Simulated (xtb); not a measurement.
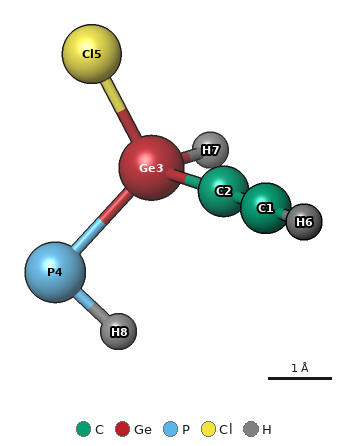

Fig. 1: The structure as given in the input (ball-and-stick view, seen at a tilt; atoms are numbered from 1 in the order of the input). Sticks mark near contacts. Bond lengths as drawn: Cl–Ge 2.11 Å, C–C 1.20 Å, C–Ge 1.92 Å, C–H 1.05 Å, Ge–H 1.53 Å, Ge–P 2.31 Å and H–P 1.39 Å.

C$_{2}$H$_{3}$ClGeP: frequency calculation (part 1 of 2)

The run: frequency calculation of C$_{2}$H$_{3}$ClGeP, multiplicity 2, SMILES C#[C][GeH]([PH])[Cl]. Method and program: GFN2-xTB (xtb 6.7.1 later snapshot).

The geometry was optimised with GFN2-xTB.

**The program's output**
```
* xtb version 6.7.1
   ID    Z sym.   atoms
    1    6 c      1, 2
    2   32 ge     3
    3   15 p      4
    4   17 cl     5
    5    1 h      6-8

           -------------------------------------------------
          |                Calculation Setup                |
           -------------------------------------------------

          program call               : xtb coord --gfn 2 -I xtb.inp --chrg 0 --uhf 1 --hess
          coordinate file            : coord
          omp threads                :                     1

           -------------------------------------------------
          |                 G F N 2 - x T B                 |
           -------------------------------------------------

      * Hamiltonian:
        H0-scaling (s, p, d)           1.850000    2.230000    2.230000
        zeta-weighting                 0.500000
      * Dispersion:
        s8                             2.700000
        a1                             0.520000
        a2                             5.000000
        s9                             5.000000
      * Repulsion:
        kExp                           1.500000    1.000000
        rExp                           1.000000
      * Coulomb:
        alpha                          2.000000
        third order                    shell-resolved
        anisotropic                    true
        a3                             3.000000
        a5                             4.000000
        cn-shift                       1.200000
        cn-exp                         4.000000
        max-rad                        5.000000

          ...................................................
          :                      SETUP                      :
          :.................................................:
          :  # basis functions                  41          :
          :  # atomic orbitals                  38          :
          :  # shells                           16          :
          :  # electrons                        27          :
          :  max. iterations                   250          :
          :  Hamiltonian                  GFN2-xTB          :
          :  restarted?                      false          :
          :  GBSA solvation                  false          :
          :  PC potential                    false          :
          :  electronic temp.          300.0000000     K    :
          :  accuracy                    1.0000000          :
          :  -> integral cutoff          0.2500000E+02      :
          :  -> integral neglect         0.1000000E-07      :
          :  -> SCF convergence          0.1000000E-05 Eh   :
          :  -> wf. convergence          0.1000000E-03 e    :
          :  Broyden damping             0.4000000          :
          :  net charge                          0          :
          :  unpaired electrons                  1          :
          ...................................................

 iter      E             dE          RMSdq      gap      omega  full diag
   1    -14.5123432 -0.145123E+02  0.104E+01    3.60       0.0  T
   2    -14.2209506  0.291393E+00  0.116E+01    4.04       1.0  T
   3    -14.8960674 -0.675117E+00  0.410E+00    3.81       1.0  T
   4    -14.8707162  0.253512E-01  0.211E+00    3.95       1.0  T
   5    -14.8901798 -0.194636E-01  0.123E+00    3.97       1.0  T
   6    -14.8996883 -0.950847E-02  0.329E-01    3.94       1.0  T
   7    -14.8997244 -0.361423E-04  0.119E-01    3.92       1.0  T
   8    -14.8997520 -0.275572E-04  0.505E-02    3.92       1.0  T
   9    -14.8997553 -0.333958E-05  0.280E-02    3.92       1.3  T
  10    -14.8997569 -0.156255E-05  0.202E-02    3.92       1.8  T
  11    -14.8997579 -0.106449E-05  0.931E-03    3.92       3.8  T
  12    -14.8997582 -0.252804E-06  0.280E-03    3.92      12.6  T
  13    -14.8997582 -0.189300E-07  0.112E-03    3.92      31.4  T
  14    -14.8997582 -0.254821E-08  0.661E-04    3.92      53.5  T
  15    -14.8997582 -0.104470E-08  0.280E-04    3.92     126.3  T

   *** convergence criteria satisfied after 15 iterations ***

         #    Occupation            Energy/Eh            Energy/eV
      -------------------------------------------------------------
         1        2.0000           -1.0465627             -28.4784
       ...           ...                  ...                  ...
         8        2.0000           -0.4537515             -12.3472
         9        2.0000           -0.4431055             -12.0575
        10        2.0000           -0.4330687             -11.7844
        11        2.0000           -0.4307488             -11.7213
        12        2.0000           -0.4235282             -11.5248
        13        2.0000           -0.4022634             -10.9461
        14        1.0000           -0.3645724              -9.9205 (HOMO)
        15                         -0.2205109              -6.0004 (LUMO)
        16                         -0.2051986              -5.5837
        17                         -0.1862154              -5.0672
        18                         -0.1481012              -4.0300
        19                         -0.1143347              -3.1112
       ...                                ...                  ...
        38                          1.3116266              35.6912
      -------------------------------------------------------------
                  HL-Gap            0.1440614 Eh            3.9201 eV
             Fermi-level           -0.3379798 Eh           -9.1969 eV

 SCC (total)                   0 d,  0 h,  0 min,  0.006 sec
 SCC setup                      ...        0 min,  0.000 sec (  0.825%)
 Dispersion                     ...        0 min,  0.000 sec (  0.490%)
 classical contributions        ...        0 min,  0.000 sec (  0.078%)
 integral evaluation            ...        0 min,  0.001 sec ( 12.619%)
 iterations                     ...        0 min,  0.004 sec ( 63.444%)
 molecular gradient             ...        0 min,  0.001 sec ( 20.620%)
 printout                       ...        0 min,  0.000 sec (  1.760%)

         :::::::::::::::::::::::::::::::::::::::::::::::::::::
         ::                     SUMMARY                     ::
         :::::::::::::::::::::::::::::::::::::::::::::::::::::
         :: total energy             -14.737666696020 Eh    ::
         :: gradient norm              0.000135155806 Eh/a0 ::
         :: HOMO-LUMO gap              3.920110931302 eV    ::
         ::.................................................::
         :: SCC energy               -14.899746305828 Eh    ::
         :: -> isotropic ES           -0.000789097744 Eh    ::
         :: -> anisotropic ES         -0.001795817321 Eh    ::
         :: -> anisotropic XC          0.010186654842 Eh    ::
         :: -> dispersion             -0.006739356000 Eh    ::
         :: repulsion energy           0.162079609808 Eh    ::
         :: add. restraining           0.000000000000 Eh    ::
         :: total charge              -0.000000000000 e     ::
         :::::::::::::::::::::::::::::::::::::::::::::::::::::

           -------------------------------------------------
          |                Numerical Hessian                |
           -------------------------------------------------
step length          :   0.00500
SCC accuracy         :   1.00000
Hessian scale factor :   1.00000
frozen atoms in %    :   0.00000    0
RMS gradient         :   0.00013
estimated CPU  time      0.00 min

writing file <hessian>, containing the non-mass-weighted Hessian matrix in atomic units (Eₕ/Bohr²).

 projected vibrational frequencies (cm⁻¹)
eigval :       -0.00    -0.00    -0.00    -0.00    -0.00     0.00
eigval :       70.70    85.02    96.24   108.15   230.09   265.43
eigval :      337.94   376.29   480.45   594.80   632.34   672.40
eigval :      682.18   719.07  1740.39  2176.48  2261.78  3338.20
           -------------------------------------------------
          |                Property Printout                |
           -------------------------------------------------

    * Orbital Energies and Occupations

         #    Occupation            Energy/Eh            Energy/eV
      -------------------------------------------------------------
         1        2.0000           -1.0465626             -28.4784
         2        2.0000           -0.6702735             -18.2391
         3        2.0000           -0.6297251             -17.1357
         4        2.0000           -0.6102052             -16.6045
         5        2.0000           -0.5265676             -14.3286
         6        2.0000           -0.4704486             -12.8016
         7        2.0000           -0.4589182             -12.4878
         8        2.0000           -0.4537516             -12.3472
         9        2.0000           -0.4431056             -12.0575
        10        2.0000           -0.4330684             -11.7844
        11        2.0000           -0.4307485             -11.7213
        12        2.0000           -0.4235280             -11.5248
        13        2.0000           -0.4022636             -10.9462
        14        1.0000           -0.3645727              -9.9205 (HOMO)
        15                         -0.2205113              -6.0004 (LUMO)
        16                         -0.2051985              -5.5837
        17                         -0.1862154              -5.0672
        18                         -0.1481018              -4.0301
        19                         -0.1143357              -3.1112
        20                         -0.1026059              -2.7920
        21                         -0.0393482              -1.0707
        22                         -0.0259179              -0.7053
        23                          0.0189460               0.5155
        24                          0.0200900               0.5467
        25                          0.0280608               0.7636
       ...                                ...                  ...
        38                          1.3116270              35.6912
      -------------------------------------------------------------
                  HL-Gap            0.1440614 Eh            3.9201 eV
             Fermi-level           -0.3379801 Eh           -9.1969 eV

     #   Z          covCN         q      C6AA      α(0)
     1   6          1.910    -0.074    33.124     9.295
     2   6          1.875    -0.072    33.088     9.291
     3  32          3.584     0.206   168.388    23.339
     4  15          1.919    -0.029   180.829    25.404
     5  17          0.817    -0.188   104.961    15.673
     6   1          0.928     0.086     1.914     2.163
     7   1          0.930    -0.013     3.293     2.838
     8   1          0.977     0.083     1.939     2.176

 Mol. C6AA /au·bohr⁶  :       2766.873830
 Mol. C8AA /au·bohr⁸  :     135087.958275
 Mol. α(0) /au        :         90.178434

Wiberg/Mayer (AO) data.
largest (>0.10) Wiberg bond orders for each atom

 ---------------------------------------------------------------------------
     #   Z sym  total        # sym  WBO       # sym  WBO       # sym  WBO
```

The xtb run behind this (8 atoms in its input) needed 0.19 s on one thread of Arm Neoverse V2. The command was `xtb coord --gfn 2 -I xtb.inp --chrg 0 --uhf 1 --hess > coord.out`. The host was shared, so the time is rough.
